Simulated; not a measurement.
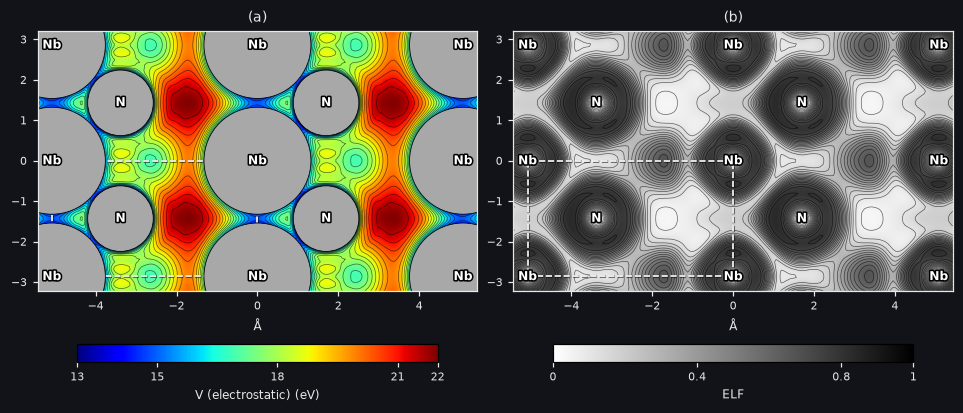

Nb2MoN3. (a) electrostatic potential energy of an electron; (b) electron localisation function on the (100) plane of the conventional cell. Grey discs cover the atomic cores in the potential map.

Space group P-62m; a generated structure, not necessarily the stable one; computed pressure about −3 GPa in this cell; computed without spin polarisation.

All numbers below come from an electronic-structure code, DFT r2SCAN, scalar-relativistic, plane waves, PAW.

Core electrons are frozen (PAW), and the valence fields are smoothed inside the atomic spheres.

### What does the map show?

Atoms in the plane: Nb and N.
Nb–N (2.22 Å): the ELF peaks at about 0.80 in the valence shell of N, 0.7 Å from its nucleus, and is about 0.20 at the midpoint: no shared electron pair shows on this line.
Nb–Nb (2.86 Å): the ELF is about 0.20 at the midpoint; no shared electron pair shows on this line.
The features right at Nb lie inside the PAW spheres, where the map follows smoothed inner orbitals and isn't to be read closely.
Outside the cores the potential energy rises away from the atoms and is highest about 1.7 Å from the nearest atoms; its zero is arbitrary.

Timing: the r2SCAN single point behind this (6 atoms in its input) took 90 s of wall time on one thread of Intel Xeon Platinum 8488C (Sapphire Rapids), with a peak memory of 0.67 GiB. The command was `dft run input.yaml --threads 1 --pin off --max-ram 2560MiB --backend cpu --events-out ev --progress --plain --runs-dir out`. The host was shared, and the program was a development build.
